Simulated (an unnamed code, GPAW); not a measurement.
# 1T-ZrS2 bilayer, AA: simulated STM images, part 3 of 4

What would a tunnelling microscope show on 1T-ZrS2 bilayer, AA?

GPAW 26.7.0 and the unnamed code; unnamed-code plane waves; layer without images along its normal, relaxation of atoms and in-plane cell, with D3(BJ) dispersion (the session's first sound run).

So far. Step 2 (Relaxing the atoms): The relaxation lowered the energy of the cell by 0.401 eV. Step 3 (Plane waves, PBE): The layer is gapped, so the Fermi level lies somewhere inside the gap, set by smearing and numerics, and these work functions are no property of the material; the band edges below the vacuum level are. The potential is flat to 3.1e-5 eV/Å where it is read, so the vacuum is wide enough.

**4. A second plane-wave code**

A second program with its own datasets checks the number independently.

This step: unnamed-code plane waves; slab in vacuum with a dipole correction (unnamed code).

The input, input.yaml:

```yaml
crystal:
  lattice:
    - [3.6414856861, 0.0, 0.0]
    - [-1.8207428431, 3.1536191117, 0.0]
    - [0.0, 0.0, 42.4032165264]
  atoms:
    - { symbol: S, position: [0.6666666667, 0.3333333333, 0.1961138195] }
    - { symbol: Zr, position: [0.0, 0.0, 0.2305796971] }
    - { symbol: S, position: [0.3333333333, 0.6666666667, 0.2649800135] }
    - { symbol: S, position: [0.6666666667, 0.3333333333, 0.3317107646] }
    - { symbol: Zr, position: [0.0, 0.0, 0.3661110809] }
    - { symbol: S, position: [0.3333333333, 0.6666666667, 0.4005769586] }
kpoints:
  mp_grid: { grid: [9, 9, 1] }
hamiltonian:
  xc: pbe
scf:
  occupations: { method: fermi_dirac, width: 0.05 }
efield:
  axis: 3
  dipole_correction: true
  ramp_width: 0.05
output:
  forces: true
  band_densities: [{ e_range: [-1.0, 0] }, { e_range: [0, 1.0] }]
  write_potential: true
  write_density: true
  volumetric_format: npy
  elf: true
```

The run is started by

```console
> dft run input.yaml --threads 2 --pin off --max-ram 4096MiB --backend cpu --events-out ev --progress --plain --runs-dir out
```

Numbers of over 12 decimals in the logs are rounded to 6 here.

The log of the run:

```text
[...]
Crystal: 6 atoms, lattice volume = 486.953 Å³
Basis set: ecut = 420 eV, 9357 PW (Γ), exchange–correlation on 50×50×576 points (8 copies of the dense FFT grid, shifted against one another)
Bands: 30, of which v1, the nominal top of the filled ones, is band 24 counted from 1 (23 counted from 0)
Symmetry: 6 space group operations
k-points: 12 of 81 (time reversal used)
[...]
SCF iter   1: F=—  HF=-11985.225701 eV  |F-HF|=—  |Δ(HF+E_count)|=         —  Δρ=9.81e-4  dr2=3.19e-2  ethr=1.77e-3  p=-0.000 e·Å  D=-3.12e-7 V/Å  ΔV_dip=0.00 eV  dr2_dipole=6.71e-8  V_vac-E_F(+/−)=5.72/5.72 eV  ⟨swp⟩=7.7  Hψ=1828  notcnv=0
efield: sawtooth ramp at fractional position 0.7733 (placed from the atoms, in the widest stretch of the axis that holds none; the zero of the levels goes with the place), width 0.0500; the density the first Hamiltonian is built on has a dipole p = -0.000 e·Å; the dipole correction subtracts the counter field D = -3.12e-7 V/Å, which shifts the + side's vacuum level by +0.00 eV against the − side's; the planar-averaged density in the ramp window peaks in size at 1.8e-6 e/Å³
[...]
SCF iter   2: F=—  HF=-11985.224048 eV  |F-HF|=—  |Δ(HF+E_count)|=   1.65e-3  Δρ=9.06e-4  dr2=2.44e-2  ethr=6.64e-5  p=0.000 e·Å  D=4.00e-5 V/Å  ΔV_dip=-0.00 eV  dr2_dipole=2.03e-7  V_vac-E_F(+/−)=5.87/5.87 eV  ⟨swp⟩=2.3  Hψ=634  notcnv=0  defer=8
[...]
SCF iter   7: F=-11985.222400 eV  HF=-11985.222400 eV  |F-HF|=1.10e-7  |Δ(HF+E_count)|=   1.24e-6  Δρ=3.20e-6  dr2=9.68e-8  ethr=2.08e-10  p=-0.000 e·Å  D=-8.22e-6 V/Å  ΔV_dip=0.00 eV  dr2_dipole=1.10e-8  V_vac-E_F(+/−)=5.89/5.89 eV  ⟨swp⟩=12.2  Hψ=3236  notcnv=0
SCF 1 converged in 7 iterations: F = -11985.222400 eV  dr2 = 9.68e-8
[...]
WARN: The input density's exchange-correlation potential varies sharply where the density is thin. Do not read a vacuum level from v_tot or v_xc, or from such a field of the output density. On a cell that repeats whose density bears no net charge and no dipole along the vacuum's axis use v_es (v_loc + v_h of the components); under efield.dipole_correction with no amplitude use v_es + v_field, which holds any external [...]
SCF converged after 7 iterations
Free energy (F): -11985.222400 eV
[...]
Internal energy: -11985.222396 eV  (E = F + TS)
E sigma→0 (E₀):  -11985.222398 eV
Entropy (-TS):   -0.000004 eV (-0.001 meV/atom)
Fermi energy:    -2.151031 eV
Dipole field:    D = 0.000082 V/Å  (p = 0.000221 e·Å, saw-weighted, corrected)
Work function:   Φ+ = 5.8852 eV   Φ− = 5.8887 eV
Levels:          The Fermi level and band energies are counted from a zero that moves with the ramp; work functions are not
[...]
--- Forces (eV/Å), atoms counted from 1 ---
  atom   1  S     -0.00000000    -0.00000000    -0.08836955
  atom   2  Zr    -0.00000000     0.00000000    -0.08195338
  atom   3  S      0.00000000     0.00000000    -0.02871170
  atom   4  S     -0.00000000    -0.00000000     0.02855055
  atom   5  Zr     0.00000000     0.00000000     0.08215836
  atom   6  S      0.00000000     0.00000000     0.08820761
  max |Σ_I F_I| component: 1.18e-4 eV/Å
--- Band table (eV; the first three rows and the last of 12) ---
  k-point 0: bands = [... 20 lower, -2.7401, -2.7401, -2.6439, -2.6439, -1.0010, -1.0010, -0.9764, -0.9764, ... 2 higher]
  k-point 1: bands = [... 20 lower, -3.3778, -3.0764, -2.9600, -2.8416, -0.9394, -0.9061, -0.5941, -0.5727, ... 2 higher]
  k-point 2: bands = [... 20 lower, -3.5345, -3.4012, -3.2858, -2.9206, -1.1375, -1.1098, 0.0462, 0.0744, ... 2 higher]
  k-point 11: bands = [... 20 lower, -4.4572, -4.4408, -4.4407, -4.1040, -0.2517, -0.1881, 0.3910, 0.3910, ... 2 higher]
--- Band densities, each state counted as filled ---
  window                                       electrons  max residual (eV)  cut levels
  e_range: [-1, 0]                              1.160494             2.9e-9           0
  e_range: [0, 1]                               1.037037             4.3e-4           0
```

Wall time 8.4 s (2 threads of Intel Xeon Platinum 8559C (Emerald Rapids), shared host); peak memory 0.69 GiB.

In the SCF lines HF is the Harris–Foulkes energy and dr2 the Hartree energy of the density residual, in eV; the loop may stop once dr2 is under the threshold and the program's other checks hold. Hψ counts applications of the Hamiltonian.

Numbers from this step:

```
free energy                   : -11985.2224 eV
symmetry operations           : 6
upper work function           : 5.885 eV
lower work function           : 5.889 eV
dipole along the normal       : 2.21e-4 e·Å
dipole field                  : 8.20e-5 V/Å
vacuum level above            : 3.734 eV
vacuum level below            : 3.738 eV
corrugation e range -1 0 3    : 0.4464 Å
decay e range -1 0            : 1.342 Å⁻¹
apparent barrier e range -1 0 : 6.861 eV, hbar² kappa² / 2m (holds the in-plane momentum too)
corrugation e range 0 1 3     : 0.7595 Å
decay e range 0 1             : 1.398 Å⁻¹
apparent barrier e range 0 1  : 7.448 eV, hbar² kappa² / 2m (holds the in-plane momentum too)
```

Electrostatic potential energy of an electron (with the applied field's), less the Fermi level, planar mean against z:

```
z (Å)  electrostatic potential energy of an electron (with the applied field's), less the Fermi level, planar mean (eV)
  0.0                                                                                                              5.89
  2.5                                                                                                              5.89
  5.0                                                                                                              5.89
  7.5                                                                                                              2.78
 10.0                                                                                                             -12.8
 12.5                                                                                                              4.83
 15.0                                                                                                             -8.83
 17.5                                                                                                             -1.21
 20.0                                                                                                              5.88
 22.5                                                                                                              5.89
 25.0                                                                                                              5.89
 27.5                                                                                                              5.89
 30.0                                                                                                              5.89
 32.5                                                                                                              5.89
 35.0                                                                                                              5.89
 37.5                                                                                                              5.89
 40.0                                                                                                              5.89
```

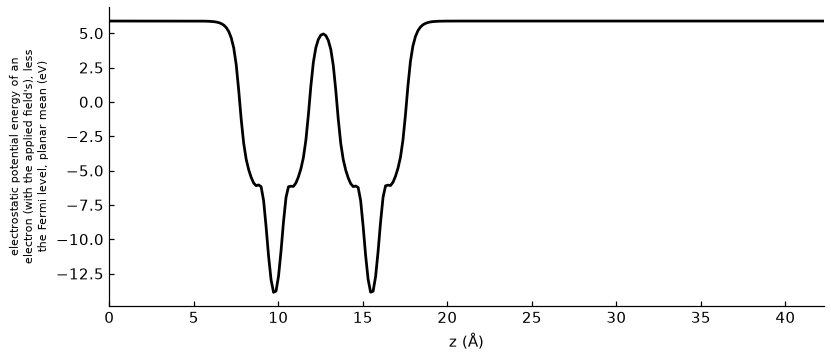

Electrostatic potential energy of an electron (with the applied field's), less the Fermi level, planar mean, plotted against z.

Table of valence density, planar mean by z:

```
z (Å)  valence density, planar mean (e/Å³)
    5                               6.2e-5
   10                                0.741
   15                                0.573
   20                               1.6e-4
   25                                    0
```

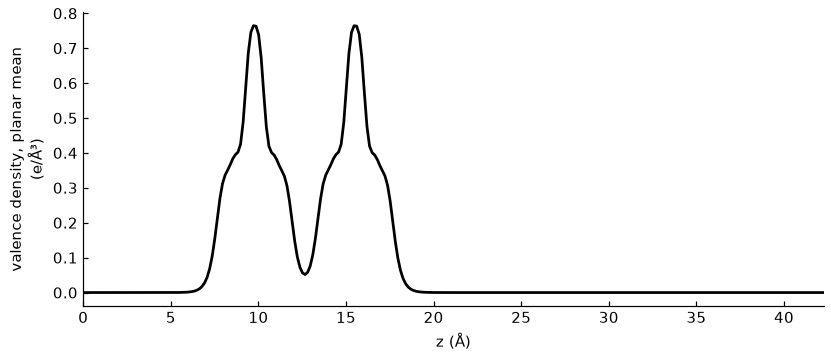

Valence density, planar mean, plotted against z.

E_range_-1_0. The planar mean of the window's density by height over the top atom:

```
height over the top atom (Å)  planar mean of the window's density (e/Å³)
                        1.50                                     0.00146
                        1.90                                      5.0e-4
                        2.50                                      1.0e-4
                        2.90                                      3.6e-5
                        3.50                                      7.3e-6
                        3.90                                      2.5e-6
                        4.50                                      5.0e-7
                        4.90                                      1.7e-7
                        5.50                                      3.3e-8
                        5.90                                      1.1e-8
                        6.50                                      2.2e-9
                        6.90                                     7.3e-10
                        7.50                                     1.4e-10
                        7.90                                     4.9e-11
```

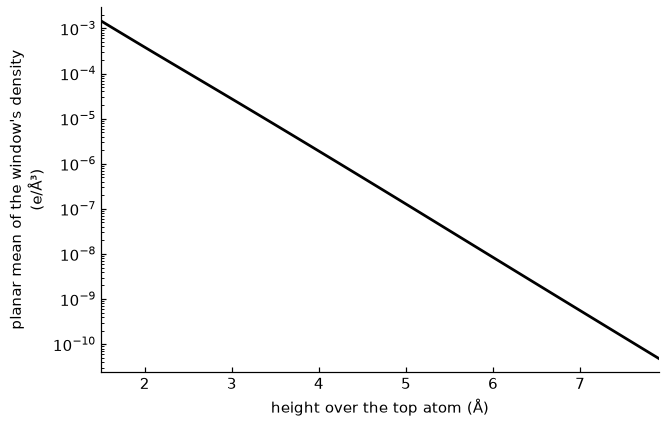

Planar mean of the window's density, plotted against height over the top atom.

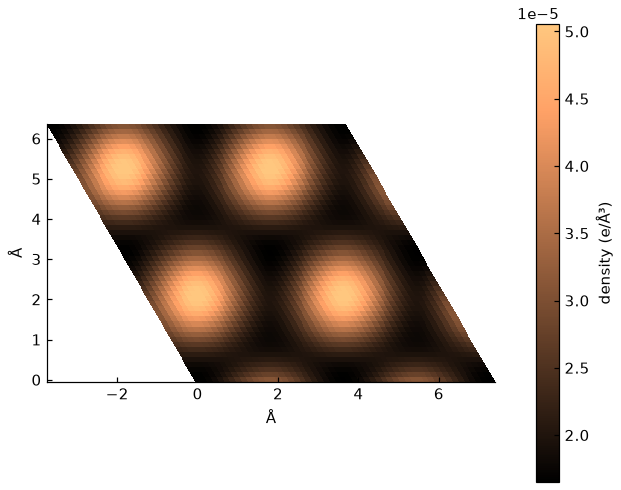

Density over a1 and a2. Constant height 3 Å over the top atom, window e_range_-1_0. The cell is repeated, with its origin at the lower left corner.

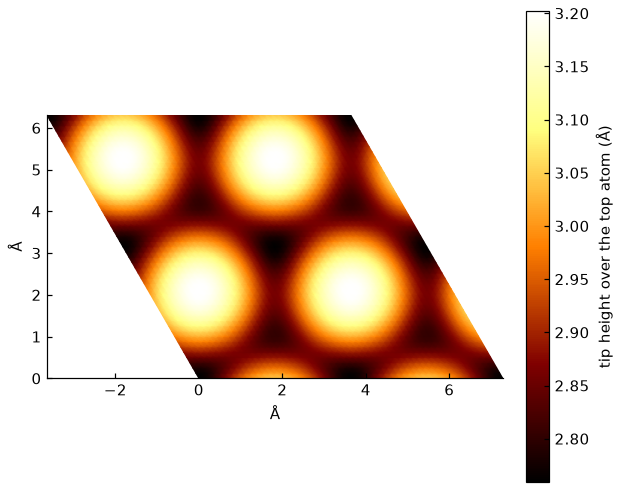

Tip height over the top atom over a1 and a2. Constant current at the density 2.740e-05 e/Å^3, window e_range_-1_0. The cell is repeated, with its origin at the lower left corner.

E_range_0_1. The planar mean of the window's density by height over the top atom:

```
height over the top atom (Å)  planar mean of the window's density (e/Å³)
                        1.50                                      8.3e-4
                        1.90                                      2.8e-4
                        2.30                                      9.5e-5
                        2.70                                      3.1e-5
                        3.10                                      1.0e-5
                        3.30                                      6.0e-6
                        3.70                                      1.9e-6
                        4.10                                      6.4e-7
                        4.50                                      2.1e-7
                        4.90                                      6.8e-8
                        5.30                                      2.2e-8
                        5.70                                      7.2e-9
                        6.10                                      2.4e-9
                        6.30                                      1.4e-9
                        6.70                                     4.6e-10
                        7.10                                     1.5e-10
                        7.50                                     4.9e-11
                        7.90                                     1.6e-11
```

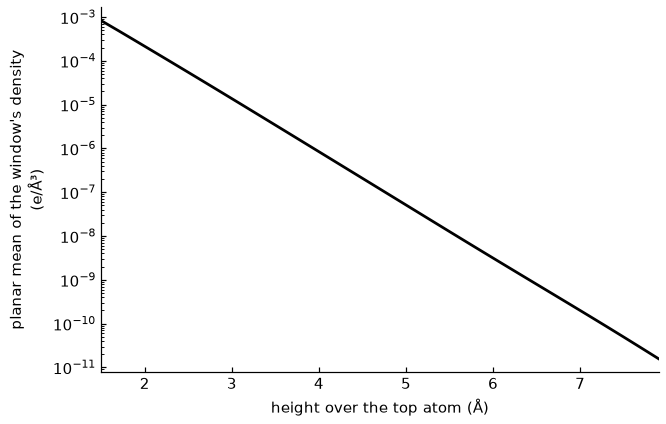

Planar mean of the window's density against height over the top atom.

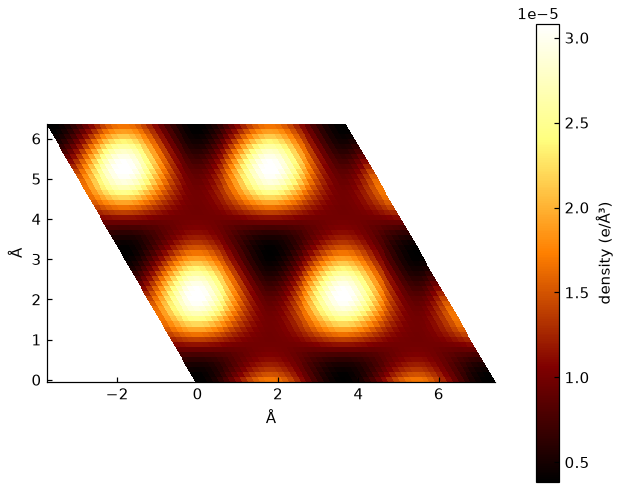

Density over a1 and a2. Constant height 3 Å over the top atom, window e_range_0_1. The cell is repeated, with its origin at the lower left corner.

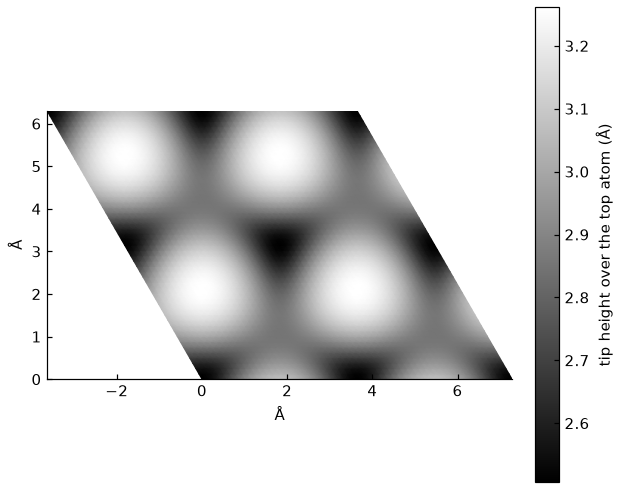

Tip height over the top atom over a1 and a2. Constant current at the density 1.372e-05 e/Å^3, window e_range_0_1. The cell is repeated, with its origin at the lower left corner.

Force by atom:

```
atom  x (eV/Å)  y (eV/Å)  z (eV/Å)    size
  S1    0.0000    0.0000   -0.0884  0.0884
 Zr2    0.0000    0.0000   -0.0820  0.0820
  S3    0.0000    0.0000   -0.0287  0.0287
  S4    0.0000    0.0000    0.0286  0.0286
 Zr5    0.0000    0.0000    0.0822  0.0822
  S6    0.0000    0.0000    0.0882  0.0882
```

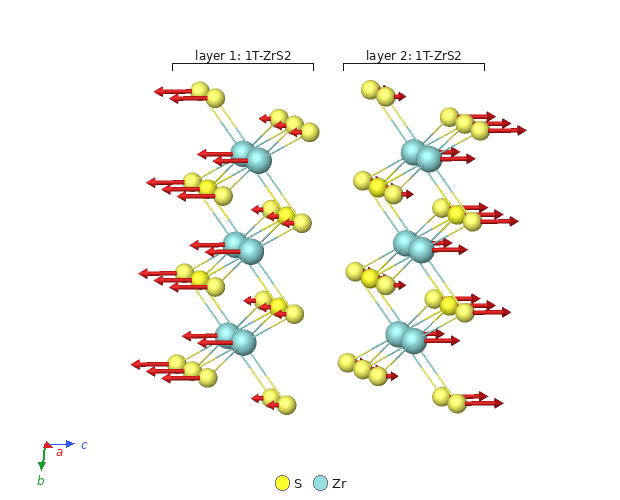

Force as arrows, the longest 0.0884 eV/Å. 1×2×1 cells are drawn. Some periodic images of atoms are drawn too.

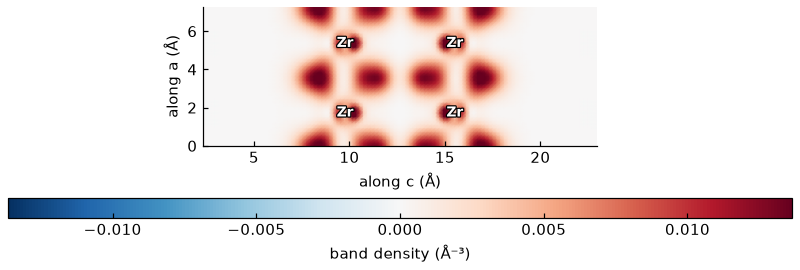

Band density in the ca plane at fractional y = 0.000, with atoms of Zr within 0.2 Å of it. The map starts off the cell's origin, so that atoms lie inside it. The far vacuum is left out of the map.

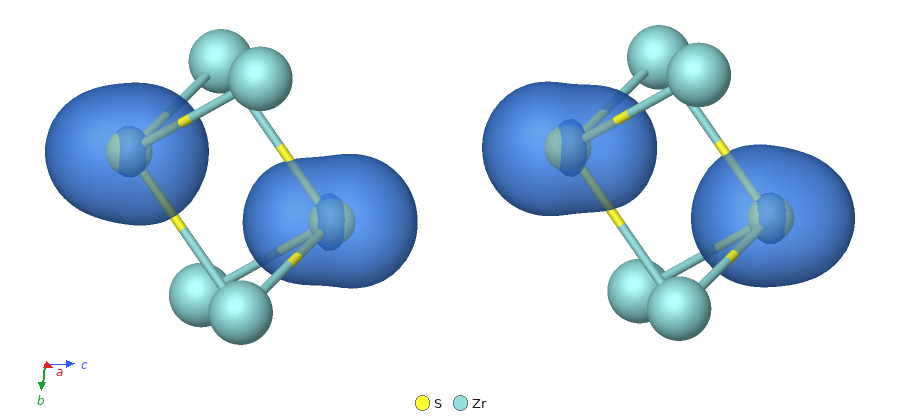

Surface of band density = 0.024 Å⁻³, which holds about 50 % of the integral of its size.

(Part 3 of 4 ends here.)

[Logs are printed without paths, hosts, clocks, repeated set-up lines and the standing remarks that a program may print on its own settings, such as how far it seeks lower states.]

[Hosts, paths, dates, database ids (printed as entryN), source tags and the programs' standing remarks are cut or masked in the printed files.]
